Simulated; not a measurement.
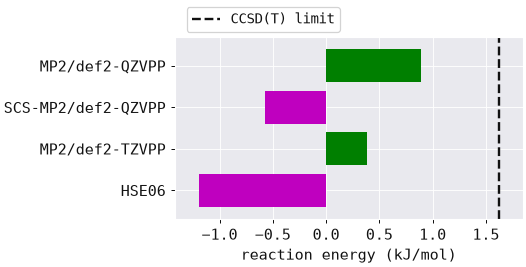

Electronic reaction energy of CH₄FGaSe (C[Se][GaH][F]) + H₂Se ([SeH2]) → GaH₂SeF ([F][GaH][SeH]) + CH₄Se (C[SeH]) (SMILES in brackets) at several levels (functionals in def2-TZVPP unless a basis is named), isolated molecules at PBE0-D4 triple-zeta geometries, minima by their frequencies, no zero-point or thermal terms. The line is frozen-core CCSD(T) at the basis limit (MP2 extrapolated from triple and quadruple zeta, plus CCSD(T) less MP2 in a smaller set). The distance of MP2/def2-QZVPP, SCS-MP2/def2-QZVPP and MP2/def2-TZVPP to the limit includes basis error.

### What range do the values span, the line included?

From −1.2 kJ/mol (HSE06) to 1.6 kJ/mol (CCSD(T) limit).

### Give the values.

```csv
level,kJ/mol,less CCSD(T) limit
MP2/def2-QZVPP,0.9,−0.7
SCS-MP2/def2-QZVPP,−0.6,−2.2
MP2/def2-TZVPP,0.4,−1.2
HSE06,−1.2,−2.8
CCSD(T) limit,1.6,0.0
```

Caveats: no scalar relativity up to krypton; outer-core shells are correlated without core-valence functions, which makes the correlated values less sure; one conformer of each flexible molecule.
